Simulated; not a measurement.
## Run report: Zn2H2O (charge +1), geometry relaxation

The run: geometry relaxation of Zn2H2O, charge +1, multiplicity 2. Method and program: UKS PBE-D4/def2-SVP.

The geometry comes from this level: GFN2-xTB. Figures and captions count atoms from 1; the log counts them from 0 in places.

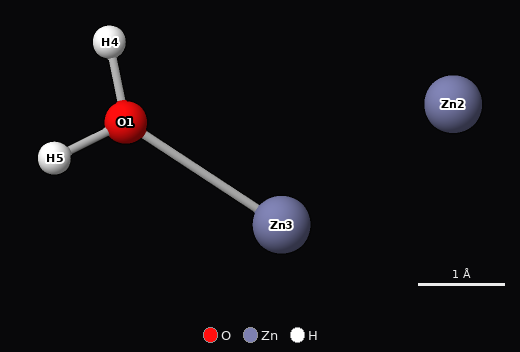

The starting structure (ball-and-stick view, seen at a tilt; atoms are numbered from 1 in the order of the input). Sticks mark near contacts. Bond lengths as drawn: H–O 0.97 Å and O–Zn 2.18 Å.

## Input
```yaml
crystal:
  periodic: [false, false, false]
  atoms:
    - { symbol: O, position_ang: [-0.92828, 2.37433, -0.27441] }
    - { symbol: Zn, position_ang: [0.19529, -1.40897, -0.69403] }
    - { symbol: Zn, position_ang: [0.06792, 0.74034, 0.77654] }
    - { symbol: H, position_ang: [-1.25059, 2.48827, -1.17911] }
    - { symbol: H, position_ang: [-1.09523, 3.21329, 0.18063] }
magnetization:
  spin_polarized: true
  initial_magnetization: 1
total_charge: 1
basis:
  gaussian: { orbitals: def2-SVP }
hamiltonian:
  xc: pbe
  dispersion: d4
relax:
  f_tol: 0.03
  max_steps: 200
```

Hardware: 4 threads of Arm Neoverse V2, 24 GiB of memory available, shared host.

Launch command:
```bash
dft run input.yaml --threads 4 --pin off --max-ram 10240MiB --backend cpu --events-out ev --progress --plain --runs-dir out
```

## Output
```
The last accepted step is kept in [file] (removed where the run ends without a failure and the disk answers)
Engine: dft, aarch64-unknown-linux-gnu
Functional definition: PBE
  parameter kappa = 0.804
  parameter beta = 0.06672455060314922
  exchange = pbe_x(kappa = kappa, mu = beta*pi^2/3)
  correlation = pbe_c(beta = beta)
975 factors; their error is unknown
mean field evaluation 1: about -98853.9846 eV, gradient 7.9e1 eV
mean field evaluation 2: about -98483.9016 eV, gradient 1.5e2 eV
mean field evaluation 4: about -98856.5087 eV, gradient 4.6e1 eV
mean field evaluation 8: about -98879.8213 eV, gradient 1.1e0 eV
mean field evaluation 16: about -98879.7766 eV, gradient 3.6e-3 eV
mean field -98879.77662756 eV, -3633.7647679430 hartree, gradient 5.9e-5 eV, S^2 0.754325; 0 other end points of the search recorded, 0 dependent functions left out
the calculation of the forces begins
reference -98879.77668118 eV, -3633.7647699134 hartree; 35, 34 occupied and 51, 52 virtual orbitals, 975 factors
relax step   1: F+E_penalty+E_count = -98879.84546780 eV  Δ(F+E_penalty+E_count) = +0.000e0 eV  max|allowed force component| = 6.133e-1 eV/Å  Δτ_max = 0.0000 Å  (32 SCF iters, accepted)
these checks for a lower state are left out or cut short: starts, cluster_reference, orbital_swaps, neighbouring_geometries, increment
975 factors; their error is unknown
mean field -98879.82091567 eV, -3633.7663955012 hartree, gradient 6.8e-5 eV, S^2 0.754205; 0 other end points of the search recorded, 0 dependent functions left out
the calculation of the forces begins
reference -98879.82096943 eV, -3633.7663974766 hartree; 35, 34 occupied and 51, 52 virtual orbitals, 975 factors
relax step   2: F+E_penalty+E_count = -98879.88710472 eV  Δ(F+E_penalty+E_count) = -4.164e-2 eV  max|allowed force component| = 3.225e-1 eV/Å  Δτ_max = 0.0850 Å  (27 SCF iters, accepted)
these checks for a lower state are left out or cut short: starts, cluster_reference, orbital_swaps, neighbouring_geometries, increment
975 factors; their error is unknown
mean field evaluation 32: about -98879.8677 eV, gradient 1.8e-5 eV
mean field -98879.86765427 eV, -3633.7681131129 hartree, gradient 1.8e-5 eV, S^2 0.753865; 0 other end points of the search recorded, 0 dependent functions left out
the calculation of the forces begins
reference -98879.86770822 eV, -3633.7681150953 hartree; 35, 34 occupied and 51, 52 virtual orbitals, 975 factors
relax step   3: F+E_penalty+E_count = -98879.93013411 eV  Δ(F+E_penalty+E_count) = -4.303e-2 eV  max|allowed force component| = 1.380e-1 eV/Å  Δτ_max = 0.1938 Å  (30 SCF iters, accepted)
these checks for a lower state are left out or cut short: starts, cluster_reference, orbital_swaps, neighbouring_geometries, increment
975 factors; their error is unknown
mean field -98879.89148789 eV, -3633.7689889821 hartree, gradient 9.9e-6 eV, S^2 0.753302; 0 other end points of the search recorded, 0 dependent functions left out
the calculation of the forces begins
reference -98879.89154185 eV, -3633.7689909654 hartree; 35, 34 occupied and 51, 52 virtual orbitals, 975 factors
relax step   4: F+E_penalty+E_count = -98879.95159990 eV  Δ(F+E_penalty+E_count) = -2.147e-2 eV  max|allowed force component| = 6.379e-2 eV/Å  Δτ_max = 0.1999 Å  (31 SCF iters, accepted)
these checks for a lower state are left out or cut short: starts, cluster_reference, orbital_swaps, neighbouring_geometries, increment
975 factors; their error is unknown
mean field -98879.89884158 eV, -3633.7692592254 hartree, gradient 2.2e-5 eV, S^2 0.752937; 0 other end points of the search recorded, 0 dependent functions left out
the calculation of the forces begins
reference -98879.89889597 eV, -3633.7692612240 hartree; 35, 34 occupied and 51, 52 virtual orbitals, 975 factors
relax step   5: F+E_penalty+E_count = -98879.95860016 eV  Δ(F+E_penalty+E_count) = -7.000e-3 eV  max|allowed force component| = 2.861e-2 eV/Å  Δτ_max = 0.1302 Å  (29 SCF iters, accepted)
these checks for a lower state are left out or cut short: starts, cluster_reference, orbital_swaps, neighbouring_geometries, increment
975 factors; their error is unknown
mean field -98879.90001220 eV, -3633.7693022449 hartree, gradient 1.4e-5 eV, S^2 0.752535; 0 other end points of the search recorded, 0 dependent functions left out
the calculation of the forces begins
reference -98879.90006639 eV, -3633.7693042364 hartree; 35, 34 occupied and 51, 52 virtual orbitals, 975 factors
relax step   6: F+E_penalty+E_count = -98879.96015883 eV  Δ(F+E_penalty+E_count) = -1.559e-3 eV  max|allowed force component| = 1.836e-1 eV/Å  Δτ_max = 0.1567 Å  (29 SCF iters, accepted)
these checks for a lower state are left out or cut short: starts, cluster_reference, orbital_swaps, neighbouring_geometries, increment
975 factors; their error is unknown
mean field -98879.90167973 eV, -3633.7693635256 hartree, gradient 5.9e-5 eV, S^2 0.752525; 0 other end points of the search recorded, 0 dependent functions left out
the calculation of the forces begins
reference -98879.90173397 eV, -3633.7693655187 hartree; 35, 34 occupied and 51, 52 virtual orbitals, 975 factors
relax step   7: F+E_penalty+E_count = -98879.96138465 eV  Δ(F+E_penalty+E_count) = -1.226e-3 eV  max|allowed force component| = 4.062e-2 eV/Å  Δτ_max = 0.0144 Å  (28 SCF iters, accepted)
these checks for a lower state are left out or cut short: starts, cluster_reference, orbital_swaps, neighbouring_geometries, increment
975 factors; their error is unknown
mean field evaluation 64: about -98879.9021 eV, gradient 6.0e-5 eV
mean field -98879.90211443 eV, -3633.7693795002 hartree, gradient 6.0e-5 eV, S^2 0.752449; 0 other end points of the search recorded, 0 dependent functions left out
the calculation of the forces begins
reference -98879.90216869 eV, -3633.7693814944 hartree; 35, 34 occupied and 51, 52 virtual orbitals, 975 factors
relax step   8: F+E_penalty+E_count = -98879.96168611 eV  Δ(F+E_penalty+E_count) = -3.015e-4 eV  max|allowed force component| = 3.166e-3 eV/Å  Δτ_max = 0.0320 Å  (28 SCF iters, accepted)
these checks for a lower state are left out or cut short: starts, cluster_reference, orbital_swaps, neighbouring_geometries, increment
975 factors; their error is unknown
mean field -98879.90232640 eV, -3633.7693872902 hartree, gradient 6.1e-5 eV, S^2 0.752353; 0 other end points of the search recorded, 0 dependent functions left out
the calculation of the forces begins
reference -98879.90238071 eV, -3633.7693892859 hartree; 35, 34 occupied and 51, 52 virtual orbitals, 975 factors
relax step   9: F+E_penalty+E_count = -98879.96188093 eV  Δ(F+E_penalty+E_count) = -1.948e-4 eV  max|allowed force component| = 6.932e-3 eV/Å  Δτ_max = 0.0473 Å  (27 SCF iters, accepted)
these checks for a lower state are left out or cut short: starts, cluster_reference, orbital_swaps, neighbouring_geometries, increment
975 factors; their error is unknown
mean field -98879.90244370 eV, -3633.7693916009 hartree, gradient 5.9e-5 eV, S^2 0.752267; 0 other end points of the search recorded, 0 dependent functions left out
the calculation of the forces begins
reference -98879.90249805 eV, -3633.7693935984 hartree; 35, 34 occupied and 51, 52 virtual orbitals, 975 factors
relax step  10: F+E_penalty+E_count = -98879.96196919 eV  Δ(F+E_penalty+E_count) = -8.826e-5 eV  max|allowed force component| = 1.688e-2 eV/Å  Δτ_max = 0.0516 Å  (26 SCF iters, accepted)
```

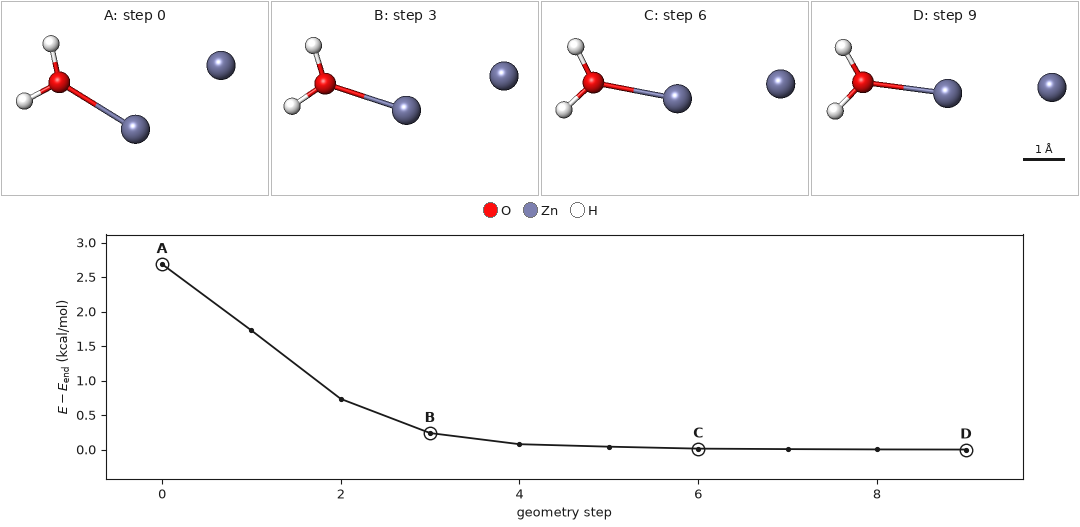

Frames of the relaxation (ball-and-stick view, seen at a tilt) above the curves, on which the letters mark them (the first geometry is step 0 here and step 1 in the log).

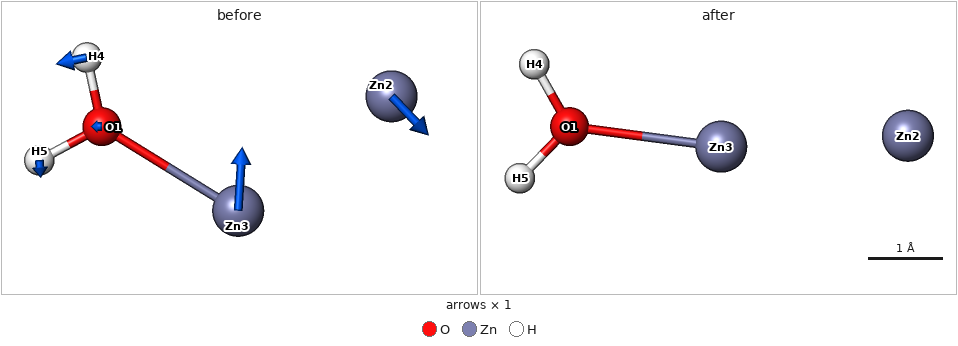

Before (left) and after (right) the relaxation, at one scale (ball-and-stick view, seen at a tilt). The blue arrows give the displacements, at true length. Over 9 geometry steps the energy falls by 2.69 kcal/mol. Largest force component: 0.61 eV/Å at the start, 0.017 eV/Å at the end. The largest move after the best rigid fit is that of Zn3, 0.88 Å. By element the largest moves are Zn 0.88 Å, H 0.44 Å, O 0.15 Å. Among the contacts that change: O1–Zn3 2.183 → 2.084 Å, O1–H4 0.967 → 0.980 Å. Among the angles that change: Zn3–O1–H4 133.7° → 126.9°, Zn3–O1–H5 120.0° → 126.3°. (Atoms are counted from 1 in the order of the input.)

```
975 factors; their error is unknown
mean field -98879.90244370 eV, -3633.7693916009 hartree, gradient 5.9e-5 eV, S^2 0.752267; 1 other end points of the search recorded, 0 dependent functions left out
the calculation of the forces begins
reference -98879.90249805 eV, -3633.7693935984 hartree; 35, 34 occupied and 51, 52 virtual orbitals, 975 factors
Total energy: -98879.96202354 eV, -3633.7715811197 hartree
Atom 0 at    -0.970156     2.522590    -0.272837 Å, force    -0.005710     0.011275     0.000511 eV/Å
Atom 1 at     0.531405    -1.838764    -0.203753 Å, force    -0.000640     0.003178     0.000570 eV/Å
Atom 2 at    -0.210763     0.594981    -0.044705 Å, force    -0.000944     0.000513    -0.002095 eV/Å
Atom 3 at    -1.358412     2.909614    -1.085596 Å, force     0.007679    -0.004672     0.016877 eV/Å
Atom 4 at    -1.002964     3.218839     0.416511 Å, force    -0.000385    -0.010293    -0.015863 eV/Å
Dipole moment:    -0.318356     0.862467    -0.060144 e Å
```

## Trajectory as extended XYZ (Å, eV, eV/Å), 10 frames, from step=1 to step=10
```
5
Properties=species:S:1:pos:R:3:forces:R:3 step=1 energy=-98879.84547
O    -0.9283    2.3743   -0.2744    0.3971  -0.5397   0.6133
Zn    0.1953   -1.4090   -0.6940    0.0307   0.1135   0.1699
Zn    0.0679    0.7403    0.7765   -0.1697  -0.0029  -0.4350
H    -1.2506    2.4883   -1.1791   -0.1505  -0.0048  -0.5174
H    -1.0952    3.2133    0.1806   -0.1075   0.4339   0.1692
5
Properties=species:S:1:pos:R:3:forces:R:3 step=2 energy=-98879.88711
O    -0.9367    2.3948   -0.2543    0.1807  -0.2148   0.3099
Zn    0.2308   -1.4651   -0.6580    0.0241   0.0784   0.1248
Zn    0.0409    0.7242    0.6976   -0.1396   0.0311  -0.3225
H    -1.2508    2.5067   -1.1707   -0.0314  -0.0180  -0.1465
H    -1.0951    3.2467    0.1950   -0.0337   0.1233   0.0343
5
Properties=species:S:1:pos:R:3:forces:R:3 step=3 energy=-98879.93013
O    -0.9560    2.4134   -0.2189   -0.0306   0.0781  -0.0172
Zn    0.2953   -1.5445   -0.5737    0.0215  -0.0132   0.0429
Zn   -0.0305    0.7196    0.5175    0.0403  -0.1380  -0.0167
H    -1.2442    2.5441   -1.1440   -0.0346   0.0108  -0.0964
H    -1.0756    3.2747    0.2288    0.0034   0.0624   0.0874
5
Properties=species:S:1:pos:R:3:forces:R:3 step=4 energy=-98879.95160
O    -0.9619    2.4682   -0.2365    0.0273  -0.0638   0.0099
Zn    0.3894   -1.6792   -0.4599    0.0160  -0.0396   0.0074
Zn   -0.0918    0.6640    0.3469   -0.0161   0.0328  -0.0085
H    -1.2916    2.6690   -1.1363   -0.0210   0.0632   0.0034
H    -1.0549    3.2854    0.2954   -0.0061   0.0074  -0.0123
5
Properties=species:S:1:pos:R:3:forces:R:3 step=5 energy=-98879.95860
O    -0.9625    2.4890   -0.2534   -0.0118   0.0286  -0.0071
Zn    0.4439   -1.7518   -0.3764    0.0082  -0.0184   0.0052
Zn   -0.1321    0.6414    0.2252   -0.0018  -0.0016  -0.0056
H    -1.3209    2.7620   -1.1235   -0.0008   0.0009  -0.0017
H    -1.0392    3.2668    0.3378    0.0062  -0.0095   0.0092
5
Properties=species:S:1:pos:R:3:forces:R:3 step=6 energy=-98879.96016
O    -0.9686    2.5157   -0.2687   -0.0709   0.1836  -0.0209
Zn    0.5063   -1.8293   -0.2791   -0.0100   0.0400   0.0088
Zn   -0.1796    0.6097    0.0793   -0.0092   0.0006  -0.0239
H    -1.3500    2.8620   -1.1072    0.0781  -0.0792   0.1605
H    -1.0190    3.2492    0.3853    0.0120  -0.1451  -0.1246
5
Properties=species:S:1:pos:R:3:forces:R:3 step=7 energy=-98879.96139
O    -0.9716    2.5115   -0.2641   -0.0159   0.0406  -0.0090
Zn    0.5014   -1.8163   -0.2828   -0.0014   0.0084   0.0041
Zn   -0.1797    0.6116    0.0811   -0.0054   0.0062  -0.0089
H    -1.3438    2.8516   -1.1054    0.0167  -0.0204   0.0317
H    -1.0172    3.2489    0.3809    0.0060  -0.0348  -0.0179
5
Properties=species:S:1:pos:R:3:forces:R:3 step=8 energy=-98879.96169
O    -0.9725    2.5133   -0.2657    0.0002  -0.0003   0.0002
Zn    0.5087   -1.8198   -0.2639    0.0006   0.0002   0.0020
Zn   -0.1887    0.6085    0.0505   -0.0009  -0.0004  -0.0032
H    -1.3461    2.8643   -1.1008   -0.0003   0.0014   0.0004
H    -1.0122    3.2409    0.3895    0.0004  -0.0009   0.0006
5
Properties=species:S:1:pos:R:3:forces:R:3 step=9 energy=-98879.96188
O    -0.9773    2.5161   -0.2676    0.0022  -0.0024   0.0025
Zn    0.5220   -1.8290   -0.2356   -0.0004   0.0019   0.0013
Zn   -0.2022    0.6017    0.0057    0.0009  -0.0040  -0.0022
H    -1.3498    2.8870   -1.0947    0.0000   0.0042   0.0053
H    -1.0036    3.2315    0.4017   -0.0027   0.0004  -0.0069
5
Properties=species:S:1:pos:R:3:forces:R:3 step=10 energy=-98879.96197
O    -0.9702    2.5226   -0.2728   -0.0057   0.0113   0.0005
Zn    0.5314   -1.8388   -0.2038   -0.0006   0.0032   0.0006
Zn   -0.2108    0.5950   -0.0447   -0.0009   0.0005  -0.0021
H    -1.3584    2.9096   -1.0856    0.0077  -0.0047   0.0169
H    -1.0030    3.2188    0.4165   -0.0004  -0.0103  -0.0159
```

## Results in brief

| quantity | value |
| --- | --- |
| outcome | converged |
| total energy | −98879.9620 eV |
| mean-field energy | −98879.9025 eV |
| ⟨S²⟩ | 0.752 |
| SCF solution under orbital rotations | stable |
| largest force (length of the vector) at the end | 0.019 eV/Å |
| wall time | 11 s (CPU time 39 s) |
| peak memory | 0.16 GiB |
